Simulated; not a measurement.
# A Li vacancy in rocksalt LiCl, 63 atoms, charge −1

How high is the barrier for this jump? The start is relaxed, a band joins it to the far end, and PBEsol and HSE06 are the levels used.

All numbers are computed with an electronic-structure code (PAW, plane waves).

## Step 1: Starting point

63 atoms (32 Cl, 31 Li); a = 10.133 Å, b = 10.133 Å, c = 10.133 Å, α = 90.00°, β = 90.00°, γ = 90.00°. All atoms were shaken off their sites by about 0.02 Å along each axis; atoms next to an added one may be pushed further to make room. Defect site 1: (0.500, 0.500, 0.500).

Plan of the steps: (2) PBEsol relaxation at the single k point (¼, ¼, ¼), on 1 × NVIDIA GB300 Max-Q with 8 threads of Arm Neoverse-V2; (3) HSE06 single point at the single k point (¼, ¼, ¼), on 1 × NVIDIA GB300 Max-Q with 8 threads of Arm Neoverse-V2; (4) PBEsol band at the single k point (¼, ¼, ¼), on 1 × NVIDIA GB300 Max-Q with 8 threads of Arm Neoverse-V2.

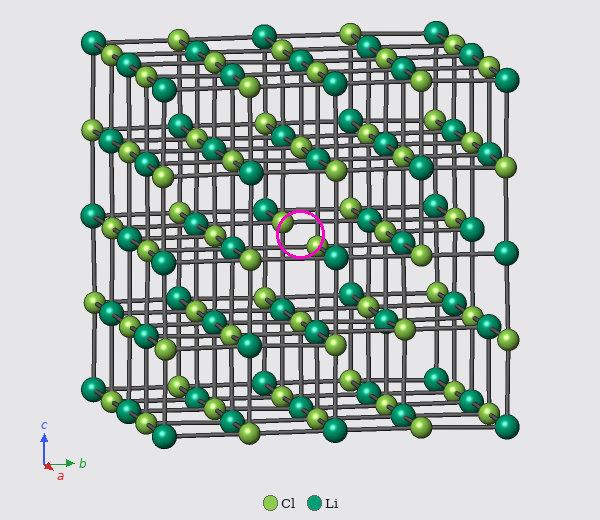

Start, viewed slightly off an axis; chlorine green, lithium teal. Rings mark the defect. Atoms on faces are repeated.

## Step 2: Relaxing the atoms with PBEsol

in.yaml

```yaml
crystal:
  lattice:
    - [10.132709, 0.000000, 0.000000]
    - [0.000000, 10.132709, 0.000000]
    - [0.000000, 0.000000, 10.132709]
  atoms:
    - { symbol: Cl, position: [0.250777, 0.000931, 0.997130] }
    - { symbol: Cl, position: [0.251907, 0.002843, 0.497483] }
    - { symbol: Cl, position: [0.253032, 0.497256, 0.997362] }
    - { symbol: Cl, position: [0.254530, 0.498725, 0.501410] }
    - { symbol: Cl, position: [0.747675, 0.998953, 0.001881] }
    - { symbol: Cl, position: [0.748050, 0.004147, 0.499786] }
    - { symbol: Cl, position: [0.752777, 0.497392, 0.001594] }
    - { symbol: Cl, position: [0.750648, 0.498041, 0.498478] }
    - { symbol: Cl, position: [0.999288, 0.247876, 0.999649] }
    - { symbol: Cl, position: [0.003108, 0.250157, 0.501551] }
    - { symbol: Cl, position: [0.001141, 0.748803, 0.003475] }
    - { symbol: Cl, position: [0.999783, 0.749720, 0.499599] }
    - { symbol: Cl, position: [0.498324, 0.250442, 0.002805] }
    - { symbol: Cl, position: [0.507074, 0.249674, 0.502967] }
    - { symbol: Cl, position: [0.504013, 0.749933, 0.000104] }
    - { symbol: Cl, position: [0.499986, 0.747379, 0.500354] }
    - { symbol: Cl, position: [0.001095, 0.002831, 0.248972] }
    - { symbol: Cl, position: [0.996290, 0.996573, 0.746302] }
    - { symbol: Cl, position: [0.998545, 0.499418, 0.247914] }
    - { symbol: Cl, position: [0.001314, 0.501316, 0.751212] }
    - { symbol: Cl, position: [0.500487, 0.002197, 0.247080] }
    - { symbol: Cl, position: [0.501746, 0.000099, 0.750973] }
    - { symbol: Cl, position: [0.497704, 0.501492, 0.246204] }
    - { symbol: Cl, position: [0.501262, 0.501725, 0.750823] }
    - { symbol: Cl, position: [0.249503, 0.247624, 0.250901] }
    - { symbol: Cl, position: [0.249270, 0.249535, 0.747530] }
    - { symbol: Cl, position: [0.251925, 0.748544, 0.249504] }
    - { symbol: Cl, position: [0.248064, 0.749822, 0.746770] }
    - { symbol: Cl, position: [0.750758, 0.245309, 0.248308] }
    - { symbol: Cl, position: [0.748751, 0.251376, 0.751710] }
    - { symbol: Cl, position: [0.747562, 0.753839, 0.251468] }
    - { symbol: Cl, position: [0.752641, 0.747928, 0.749918] }
    - { symbol: Li, position: [0.000293, 0.999336, 0.998139] }
    - { symbol: Li, position: [0.997951, 0.997900, 0.498956] }
    - { symbol: Li, position: [0.000004, 0.497673, 0.002132] }
    - { symbol: Li, position: [0.997887, 0.501359, 0.499916] }
    - { symbol: Li, position: [0.500408, 0.998419, 0.002555] }
    - { symbol: Li, position: [0.500485, 0.000734, 0.500256] }
    - { symbol: Li, position: [0.501599, 0.501262, 0.997670] }
    - { symbol: Li, position: [0.249999, 0.250020, 0.996831] }
    - { symbol: Li, position: [0.248390, 0.247280, 0.500343] }
    - { symbol: Li, position: [0.250931, 0.750622, 0.998448] }
    - { symbol: Li, position: [0.247659, 0.753388, 0.499171] }
    - { symbol: Li, position: [0.749957, 0.249442, 0.998403] }
    - { symbol: Li, position: [0.752741, 0.250247, 0.499327] }
    - { symbol: Li, position: [0.748096, 0.748516, 0.002315] }
    - { symbol: Li, position: [0.749937, 0.747335, 0.500124] }
    - { symbol: Li, position: [0.247855, 0.000658, 0.251255] }
    - { symbol: Li, position: [0.251829, 0.998126, 0.749800] }
    - { symbol: Li, position: [0.252014, 0.498544, 0.246456] }
    - { symbol: Li, position: [0.251411, 0.500900, 0.746048] }
    - { symbol: Li, position: [0.753296, 0.997446, 0.253811] }
    - { symbol: Li, position: [0.753189, 0.999205, 0.750516] }
    - { symbol: Li, position: [0.751056, 0.495487, 0.250676] }
    - { symbol: Li, position: [0.751777, 0.498735, 0.747778] }
    - { symbol: Li, position: [0.000200, 0.247840, 0.253377] }
    - { symbol: Li, position: [0.001564, 0.252446, 0.751968] }
    - { symbol: Li, position: [0.004569, 0.750419, 0.251422] }
    - { symbol: Li, position: [0.999135, 0.749557, 0.752353] }
    - { symbol: Li, position: [0.501012, 0.248246, 0.252059] }
    - { symbol: Li, position: [0.495940, 0.248117, 0.749722] }
    - { symbol: Li, position: [0.502689, 0.749041, 0.242002] }
    - { symbol: Li, position: [0.499476, 0.748425, 0.751863] }
  symmetry: { detect: false }
kpoints:
  mp_grid: { grid: [1, 1, 1], shift: [0.25, 0.25, 0.25] }
hamiltonian:
  xc: pbesol
total_charge: -1
scf:
  occupations: { method: fermi_dirac, width: 0.01 }
relax:
  f_tol: 0.03
  max_steps: 80
  escape_saddle: false
  adjacent_minimum: "off"
output:
  forces: true
  eigenvalues: true
  populations: true
  charged_corrections: { epsilon: 11 }
```

Launch:

```bash
$ dft run in.yaml --threads 8 --pin off --max-ram 118750MiB --runs-dir r --events-out ev --progress --plain --backend cuda --devices 0,
```

Only the run's report was kept, not its log:

| item | value |
| --- | --- |
| plane waves | 20341 |
| k points | 1 |
| bands | 222 |
| electrons | 318 |
| SCF iterations of the last step | 4 |
| free energy (eV) | -40349.6069 |
| E at zero smearing (eV) | -40349.6069 |
| Fermi energy (eV) | 5.305 |
| largest force (eV/Å) | 0.012 on atom 41 |
| monopole term (eV) | 0.183 |

Run time: 4.4 s. Hardware: 1 × NVIDIA GB300 Max-Q with 8 threads of Arm Neoverse-V2, shared host; peak host memory 1.8 GiB.

Step by step:

| accepted step | energy change (eV) | largest force component (eV/Å) | SCF cycles |
| --- | --- | --- | --- |
| 1 | 0.000 | 0.511 | 6 |
| 2 | -0.351 | 0.187 | 5 |
| 3 | -0.417 | 0.010 | 5 |
| 4 | -0.417 | 0.010 | 4 |

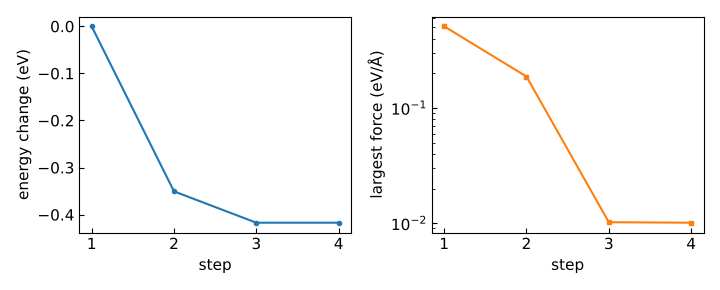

Energy and largest force component along the relaxation.

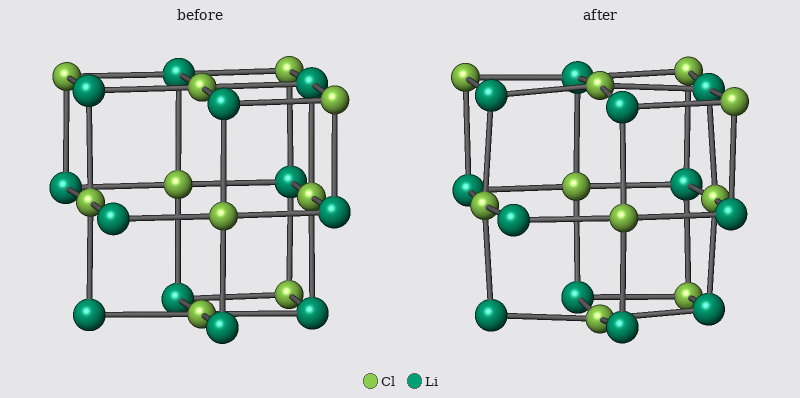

Close-up of the defect before (left) and after (right) the relaxation.

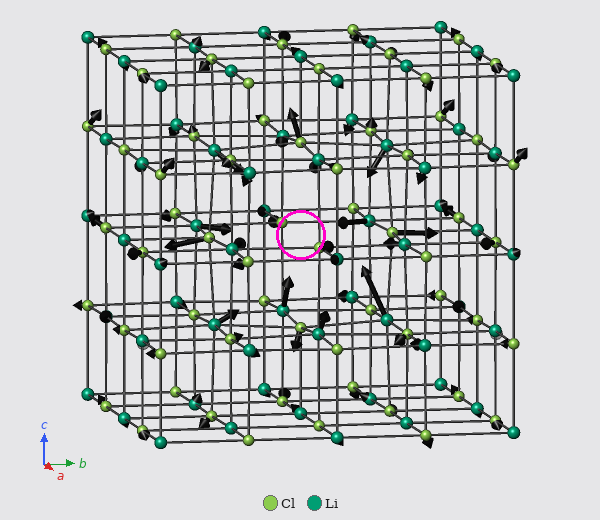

The relaxed cell; black arrows show the larger shifts of the atoms, drawn 11 times longer.

Distances from the vacant site:

| atom | before (Å) | after (Å) | own shift (Å) |
| --- | --- | --- | --- |
| Cl4 | 2.487 | 2.625 | 0.139 |
| Cl16 | 2.507 | 2.625 | 0.119 |
| Cl24 | 2.542 | 2.627 | 0.088 |
| Cl23 | 2.572 | 2.631 | 0.070 |
| Cl14 | 2.538 | 2.632 | 0.122 |
| Cl8 | 2.540 | 2.633 | 0.095 |
| Li63 | 3.585 | 3.493 | 0.095 |
| Li51 | 3.544 | 3.493 | 0.056 |

Spacing of the frontier levels at the single k point (¼, ¼, ¼): 6.79 eV (1.905 to 8.696 eV). This point lies off Γ, so the spacing can exceed the gap by much.

(Continued in part 2 of 2.)
